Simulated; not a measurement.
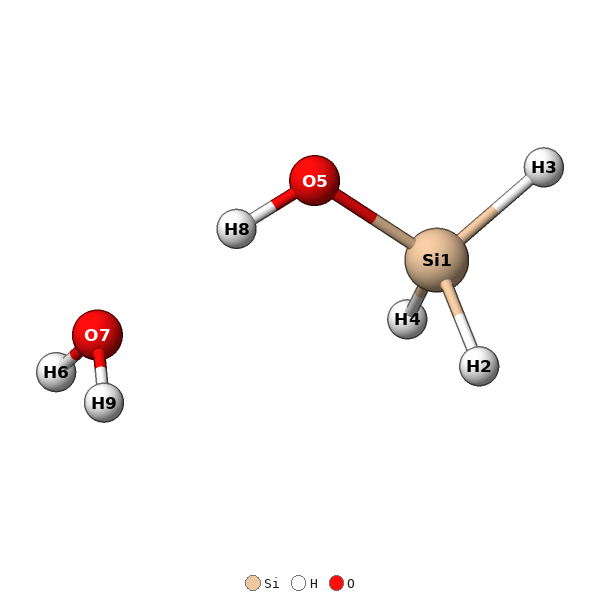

Sticks follow a distance rule. Harmonic vibrations computed with RKS PBE0-D4/def2-TZVP at a stationary point of the same level.

Q: Minimum or transition state?

A: A minimum: no imaginary frequency, and the lowest mode lies at 59 cm⁻¹.

Q: List the wavenumbers.

A: 21 modes: 59, 64, 68, 194, 208, 224, 695, 717, 749, 903, 948, 956, 994, 1036, 1624, 2182, 2191, 2245, 3671, 3850, 3955 cm⁻¹.

Timing: the PBE0-D4/def2-TZVP vibrational analysis behind this (9 atoms in its input) took 85 s on 2 threads (processor not recorded). The program was a development build.
